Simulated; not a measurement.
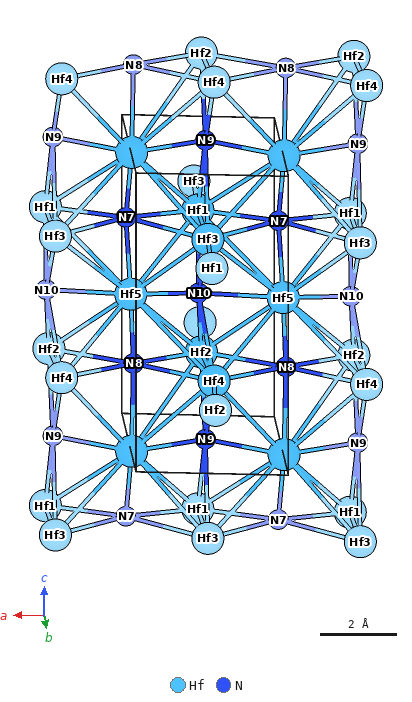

The input geometry (ball-and-stick view of the cell of the calculation, seen at an oblique angle; neighbours outside the cell are drawn fainter; atoms are numbered from 1 in the order of the input). An atom can appear more than once, as a periodic image.

Hf$_{3}$N$_{2}$: geometry relaxation

System: Hf$_{3}$N$_{2}$ (10 atoms in the cell).
Method: DFT PBE, scalar-relativistic, plane waves, PAW.

The structure was made by a generator, so it may or may not be a known phase. The run did not end well. Figures and captions count atoms from 1; the log counts them from 0 in places.

### The program's output
```
Engine: dft, aarch64-unknown-linux-gnu
Pseudopotentials: kind: paw
Pseudopotential: Hf, paw, valence charge 26, recommended cutoff 420 eV (normal), Hf.paw
Pseudopotential: N, paw, valence charge 5, recommended cutoff 420 eV (normal), N.paw
Functional definition: PBE
  parameter kappa = 0.804
  parameter beta = 0.06672455060314922
  exchange = pbe_x(kappa = kappa, mu = beta*pi^2/3)
  correlation = pbe_c(beta = beta)
Crystal: 10 atoms, lattice volume = 190.790 Å³
Basis set: ecut = 420 eV, 3739 PW (Γ), exchange–correlation on 60×80×120 points (8 copies of the dense FFT grid, shifted against one another)
Bands: 106, of which v1, the nominal top of the filled ones, is band 88 counted from 1 (87 counted from 0)
Symmetry: 1 space group operations
Space group: P1 (ITA 1), of the structure as read, at distance tolerance 5.8e-5 Å
k-points: 52 of 96 (time reversal used)
Non-local potential: Hf, projectors of the file, l = 0: 3, l = 1: 2, l = 2: 2, l = 3: 3
Non-local potential: N, projectors of the file, l = 0: 2, l = 1: 2, l = 2: 1
PAW form: soft (Blöchl's): semilocal exchange-correlation on the pseudo side does not see the compensation charge
PAW one-centre angular grid: Hf, 590 points (default); XC on 64 Gauss nodes
PAW one-centre angular grid: N, 110 points (default); XC on 64 Gauss nodes
Initial density: superposition of atomic densities (neutral atoms: chi_scale 0, normalization atom), corrected by the library's trained network
Initial wavefunctions: pseudopotential atomic-orbital guess
Functional: x = pbe(κ = 0.804, μ = 0.2195149727645171), c = pbe(β = 0.06672455060314922)
SCF iter   1: F=—  HF=-95864.617141 eV  |F-HF|=—  |Δ(HF+E_count)|=         —  Δρ=8.25e-3  dr2=2.31e-1  ethr=1.77e-3  ⟨swp⟩=4.1  Hψ=16550  notcnv=0
preconditioner: auto → LDOS  [metal: Δε(μ)=0.003 eV  Ē_g=16.989 eV  σ=0.200 eV  W_gap=0.01  n_scr=60 (ndim 8)  ℏωp=34.4 eV  f_vac=0.075  D(μ)=8.94/eV (n_scr^D=78)  β→1.0]
SCF iter   2: F=—  HF=-95864.593039 eV  |F-HF|=—  |Δ(HF+E_count)|=   2.41e-2  Δρ=3.39e-3  dr2=3.38e-2  ethr=1.31e-4  ⟨swp⟩=2.0  Hψ=9520  notcnv=0
SCF iter   3: F=—  HF=-95864.588649 eV  |F-HF|=—  |Δ(HF+E_count)|=   4.39e-3  Δρ=1.32e-3  dr2=5.70e-3  ethr=1.92e-5  ⟨swp⟩=2.0  Hψ=9596  notcnv=0
SCF iter   4: F=—  HF=-95864.587783 eV  |F-HF|=—  |Δ(HF+E_count)|=   8.66e-4  Δρ=4.70e-4  dr2=9.32e-4  ethr=3.24e-6  ⟨swp⟩=2.0  Hψ=9416  notcnv=0
SCF iter   5: F=—  HF=-95864.587613 eV  |F-HF|=—  |Δ(HF+E_count)|=   1.70e-4  Δρ=1.39e-4  dr2=5.14e-5  ethr=5.29e-7  ⟨swp⟩=2.0  Hψ=9579  notcnv=0
SCF iter   6: F=—  HF=-95864.587608 eV  |F-HF|=—  |Δ(HF+E_count)|=   5.02e-6  Δρ=6.38e-5  dr2=2.08e-5  ethr=2.92e-8  ⟨swp⟩=2.0  Hψ=9943  notcnv=0
SCF iter   7: F=—  HF=-95864.587607 eV  |F-HF|=—  |Δ(HF+E_count)|=   6.59e-7  Δρ=2.32e-5  dr2=1.82e-6  ethr=1.18e-8  ⟨swp⟩=2.0  Hψ=7188  notcnv=0
SCF iter   8: F=—  HF=-95864.587607 eV  |F-HF|=—  |Δ(HF+E_count)|=   2.13e-7  Δρ=8.59e-6  dr2=2.47e-7  ethr=1.03e-9  ⟨swp⟩=2.0  Hψ=7932  notcnv=0
SCF iter   9: F=-95864.587607 eV  HF=-95864.587607 eV  |F-HF|=2.75e-8  |Δ(HF+E_count)|=   9.52e-9  Δρ=3.52e-6  dr2=4.07e-8  ethr=5.68e-11  ⟨swp⟩=10.2  Hψ=27014  notcnv=0
SCF 1 converged in 9 iterations: F = -95864.587607 eV  dr2 = 4.07e-8
  greatest PAW one-centre occupation: 0.998 electrons in one spin orbital (limit 2), on the Hf atom at site 1 (counted from 0), in its partial waves of l = 3
relax step   1: F+E_penalty+E_count = -95864.58760713 eV  Δ(F+E_penalty+E_count) = +0.000e0 eV  max|allowed force component| = 7.870e0 eV/Å  Δτ_max = 0.0000 Å  P = +7.348 GPa  Ω = 190.790 Å³  (9 SCF iters, dr2 threshold 1.00e-7 eV, accepted)
Crystal: 10 atoms, lattice volume = 191.969 Å³
Basis set: ecut = 420 eV, 3761 PW (Γ), exchange–correlation on 60×80×120 points (8 copies of the dense FFT grid, shifted against one another)
Initial density: handed on by an earlier stage of this run
Initial wavefunctions: those handed on with the density
SCF iter   1: F=—  HF=-95867.160591 eV  |F-HF|=—  |Δ(HF+E_count)|=         —  Δρ=3.64e-2  dr2=5.96e0  ethr=3.10e-3  ⟨swp⟩=8.3  Hψ=24812  notcnv=0
preconditioner: auto → LDOS  [metal: Δε(μ)=0.008 eV  Ē_g=16.972 eV  σ=0.200 eV  W_gap=0.02  n_scr=60 (ndim 8)  ℏωp=34.3 eV  f_vac=0.081  D(μ)=8.46/eV (n_scr^D=72)  β→1.0]
SCF iter   2: F=—  HF=-95866.662572 eV  |F-HF|=—  |Δ(HF+E_count)|=   4.98e-1  Δρ=1.88e-2  dr2=1.41e0  ethr=3.10e-3  ⟨swp⟩=3.0  Hψ=9853  notcnv=0  defer=395
SCF iter   3: F=—  HF=-95866.409843 eV  |F-HF|=—  |Δ(HF+E_count)|=   2.53e-1  Δρ=6.84e-3  dr2=2.15e-1  ethr=8.01e-4  ⟨swp⟩=3.1  Hψ=10548  notcnv=0  defer=394
SCF iter   4: F=—  HF=-95866.372113 eV  |F-HF|=—  |Δ(HF+E_count)|=   3.77e-2  Δρ=1.86e-3  dr2=1.78e-2  ethr=1.22e-4  ⟨swp⟩=2.0  Hψ=10094  notcnv=0  defer=377
SCF iter   5: F=—  HF=-95866.371191 eV  |F-HF|=—  |Δ(HF+E_count)|=   9.22e-4  Δρ=6.15e-4  dr2=1.67e-3  ethr=1.01e-5  ⟨swp⟩=2.0  Hψ=8656  notcnv=0  defer=377
SCF iter   6: F=—  HF=-95866.371081 eV  |F-HF|=—  |Δ(HF+E_count)|=   1.10e-4  Δρ=2.30e-4  dr2=1.22e-4  ethr=9.52e-7  ⟨swp⟩=2.0  Hψ=9726  notcnv=0  defer=377
SCF iter   7: F=—  HF=-95866.371131 eV  |F-HF|=—  |Δ(HF+E_count)|=   4.92e-5  Δρ=1.07e-4  dr2=2.15e-5  ethr=6.95e-8  ⟨swp⟩=2.0  Hψ=9932  notcnv=0  defer=377
SCF iter   8: F=—  HF=-95866.371132 eV  |F-HF|=—  |Δ(HF+E_count)|=   1.67e-6  Δρ=3.09e-5  dr2=2.54e-6  ethr=1.22e-8  ⟨swp⟩=2.0  Hψ=9672  notcnv=0  defer=377
SCF iter   9: F=-95866.371132 eV  HF=-95866.371132 eV  |F-HF|=1.54e-8  |Δ(HF+E_count)|=   7.34e-8  Δρ=1.13e-5  dr2=2.26e-7  ethr=5.68e-10  ⟨swp⟩=12.0  Hψ=29076  notcnv=0
SCF 2 converged in 9 iterations: F = -95866.371132 eV  dr2 = 2.26e-7
  greatest PAW one-centre occupation: 0.998 electrons in one spin orbital (limit 2), on the Hf atom at site 5 (counted from 0), in its partial waves of l = 0
relax step   2: F+E_penalty+E_count = -95866.37113234 eV  Δ(F+E_penalty+E_count) = -1.784e0 eV  max|allowed force component| = 3.658e0 eV/Å  Δτ_max = 0.1940 Å  P = +2.828 GPa  Ω = 191.969 Å³  energy of the carried Pulay correction = -1.754e-3 eV  (9 SCF iters, dr2 threshold 1.00e-6 eV, accepted)
Crystal: 10 atoms, lattice volume = 188.399 Å³
Basis set: ecut = 420 eV, 3691 PW (Γ), exchange–correlation on 60×80×120 points (8 copies of the dense FFT grid, shifted against one another)
iter 1 solved again at ethr=3.76e-4 eV; its pass at ethr=3.10e-3 eV (dr2=6.62e-1 eV) is discarded
SCF iter   1: F=—  HF=-95867.578656 eV  |F-HF|=—  |Δ(HF+E_count)|=         —  Δρ=2.04e-2  dr2=6.67e-1  ethr=3.76e-4  ⟨swp⟩=2.0  Hψ=31847  notcnv=0
preconditioner: auto → LDOS  [metal: Δε(μ)=0.006 eV  Ē_g=17.025 eV  σ=0.200 eV  W_gap=0.02  n_scr=62 (ndim 8)  ℏωp=34.6 eV  f_vac=0.061  D(μ)=7.41/eV (n_scr^D=60)  β→1.0]
SCF iter   2: F=—  HF=-95867.520784 eV  |F-HF|=—  |Δ(HF+E_count)|=   5.79e-2  Δρ=5.50e-3  dr2=9.41e-2  ethr=3.76e-4  ⟨swp⟩=3.4  Hψ=11403  notcnv=0  defer=1
SCF iter   3: F=—  HF=-95867.509757 eV  |F-HF|=—  |Δ(HF+E_count)|=   1.10e-2  Δρ=3.34e-3  dr2=3.88e-2  ethr=5.35e-5  ⟨swp⟩=2.3  Hψ=10992  notcnv=0  defer=19
SCF iter   4: F=—  HF=-95867.501131 eV  |F-HF|=—  |Δ(HF+E_count)|=   8.63e-3  Δρ=9.98e-4  dr2=4.12e-3  ethr=2.20e-5  ⟨swp⟩=2.0  Hψ=10091  notcnv=0  defer=19
SCF iter   5: F=—  HF=-95867.500582 eV  |F-HF|=—  |Δ(HF+E_count)|=   5.49e-4  Δρ=3.58e-4  dr2=4.13e-4  ethr=2.34e-6  ⟨swp⟩=2.0  Hψ=9307  notcnv=0  defer=19
SCF iter   6: F=—  HF=-95867.500556 eV  |F-HF|=—  |Δ(HF+E_count)|=   2.61e-5  Δρ=8.59e-5  dr2=1.35e-5  ethr=2.34e-7  ⟨swp⟩=2.0  Hψ=10060  notcnv=0  defer=19
SCF iter   7: F=—  HF=-95867.500559 eV  |F-HF|=—  |Δ(HF+E_count)|=   3.23e-6  Δρ=2.70e-5  dr2=1.83e-6  ethr=7.68e-9  ⟨swp⟩=2.0  Hψ=10137  notcnv=0  defer=19
```

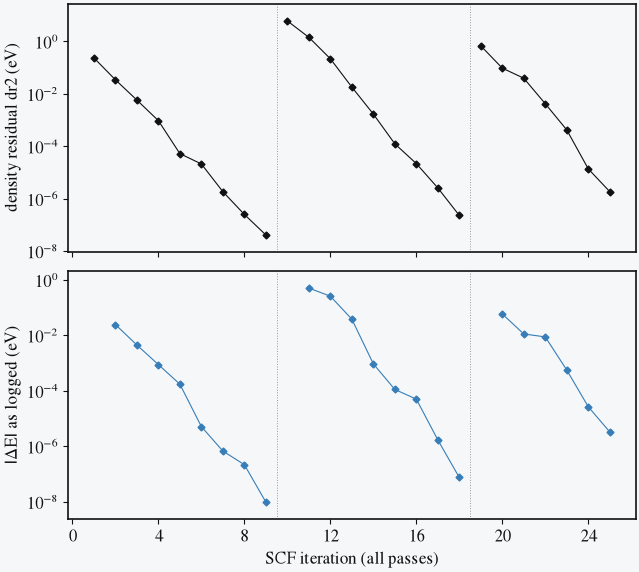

Convergence of the self-consistent field: density residual dr2 and size of the energy change against the SCF iteration. Dotted lines part the SCF passes that the log prints in full.

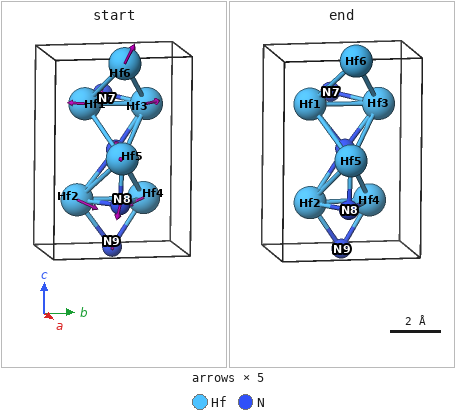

Before (left) and after (right) the relaxation, at one scale (ball-and-stick view of the cell of the calculation, seen slightly off an axis). The pink arrows give the displacements (without the part carried along by the change of the cell), magnified 5 times. The run was cut off at its time limit before the relaxation converged, so the last structure is only a point on the way. After 1 geometry step the energy has fallen by 178 meV per atom. Largest force component: 7.9 eV/Å at the start, 3.7 eV/Å at the end. Pressure: 7.35 GPa at the start and 2.83 GPa at the end. The atom that moves furthest relative to the cell is Hf2 (0.20 Å). By element the largest moves are Hf 0.20 Å, N 0.15 Å. Cell: a stays at 4.082 Å, b 5.650 → 5.690 Å (+0.7 %), c 8.285 → 8.274 Å (−0.1 %), α 89.9° → 89.6°, β 87.2° → 89.7°, γ 88.6° → 87.5°. Volume +0.6 %. Among the contacts that change: Hf2–Hf4 2.877 → 3.216 Å, Hf1–Hf3 2.567 → 2.859 Å, Hf4–Hf6 3.401 → 3.125 Å, Hf6–N8 2.400 → 2.126 Å. Among the angles that change: Hf6–N9–Hf6 159.6° → 169.0°, Hf2–N8–Hf2 111.4° → 119.4°, Hf2–N10–Hf5 92.4° → 84.4°. The space group stays P1 (No. 1). (Atoms are counted from 1 in the order of the input.)

### Trajectory as extended XYZ (Å, eV, eV/Å), 2 frames, from step=1 to step=2
```
10
Lattice="-4.0806 -0.1005 -0.0503 -0.0697 -0.0026 -5.6493 -0.2010 -8.2825 -0.0038" Properties=species:S:1:pos:R:3:forces:R:3 step=1 energy=-95864.58761 pressure_GPa=7.35
Hf   -2.3258   -6.1973   -1.6473    0.3506  -0.1088   2.4747
Hf   -2.1128   -2.1921   -1.3866   -0.3789   0.4362  -1.7982
Hf   -2.2570   -6.1183   -4.2119    0.4401  -0.1043  -2.3082
Hf   -1.9900   -2.1822   -4.1656   -0.2337   0.3337   1.6916
Hf   -4.1636   -4.2089   -2.8577   -7.4495  -1.5724   0.4049
Hf   -4.2422   -8.1607   -2.9288   -1.6471  -7.6727  -0.8042
N    -4.3457   -6.3300   -2.8304   -0.1685   4.6486   0.4177
N    -4.0451   -2.2748   -2.8015   -0.4812   3.9895   0.4555
N    -2.2749   -8.4768   -2.8570    1.6977   0.3495   0.0620
N    -2.3611   -4.2705   -2.9347    7.8704  -0.2992  -0.5959
10
Lattice="-4.0810 -0.0112 -0.0894 -0.1228 -0.0201 -5.6884 -0.0196 -8.2735 -0.0336" Properties=species:S:1:pos:R:3:forces:R:3 step=2 energy=-95866.37113 pressure_GPa=2.83
Hf   -2.1651   -6.1542   -1.5584   -0.1014  -0.4616  -2.3093
Hf   -2.1639   -2.0782   -1.5864   -0.1389   0.3682   3.4786
Hf   -2.0746   -6.0856   -4.4151    0.2963  -0.0119   2.1232
Hf   -2.0300   -2.0964   -4.0686    0.1653  -0.2573  -3.6576
Hf   -4.1249   -4.1204   -2.8929   -2.3748  -1.5957   0.1871
Hf   -4.1326   -8.2447   -3.0920   -0.4396  -1.0282  -0.9201
N    -4.2027   -6.2810   -2.8820    0.0023   2.1795   0.5805
N    -4.1132   -2.0836   -2.8207   -0.2778   0.3146   0.3552
N    -2.1158   -8.3994   -2.9335    0.4883  -0.0540   0.3278
N    -2.1757   -4.2762   -3.0198    2.3803   0.5463  -0.1652
```

The run was set up as follows.

### Input file
```yaml
crystal:
  lattice:
    - [-4.0805775103, -0.1004759452, -0.0503349655]
    - [-0.0697225808, -0.0026095501, -5.6493273278]
    - [-0.2009518903, -8.2825323705, -0.0037678357]
  atoms:
    - { symbol: Hf, position: [0.5285587469, 0.2863885681, 0.741731924] }
    - { symbol: Hf, position: [0.5009214979, 0.2408098448, 0.2585074683] }
    - { symbol: Hf, position: [0.5043973392, 0.7405826911, 0.7323498059] }
    - { symbol: Hf, position: [0.4624654847, 0.7330661509, 0.2576309764] }
    - { symbol: Hf, position: [0.9874432839, 0.4967151101, 0.4960276936] }
    - { symbol: Hf, position: [0.9829908839, 0.5090328962, 0.973210497] }
    - { symbol: "N", position: [1.0195614263, 0.4914339927, 0.751729974] }
    - { symbol: "N", position: [0.9700395204, 0.4870816153, 0.2627290939] }
    - { symbol: "N", position: [0.4988409765, 0.5006092165, 1.0172446398] }
    - { symbol: "N", position: [0.5447808404, 0.5142799142, 0.508837927] }
basis:
  ecutwfc: 420
kpoints:
  mp_grid: { grid: [6, 4, 4] }
hamiltonian:
  xc: pbe
scf:
  occupations: { method: gaussian, width: 0.2 }
  lower_state_search: "off"
output:
  forces: true
  stress: true
  eigenvalues: true
relax:
  adjacent_minimum: "off"
  f_tol: 0.025
  max_steps: 60
  cell: { stress_tol: 0.25 }
```

Command:
```bash
dft run input.yaml --threads 1 --pin off --max-ram 2560MiB --backend cpu --events-out ev --progress --plain --runs-dir out
```

### What the run reported

| quantity | value |
| --- | --- |
| outcome | stopped at the time limit |
| space group (tolerance 0.01 Å) | P1 (1) |
| final cell | a = 4.082 Å, b = 5.690 Å, c = 8.274 Å, α = 89.56°, β = 89.70°, γ = 87.51° |
| hardware | 1 thread of Arm Neoverse V1, 24 GiB of memory available, shared host |
| wall time | 9.4 min |
| peak memory | 0.91 GiB |

The run was cut off by its time limit, so the output is incomplete.
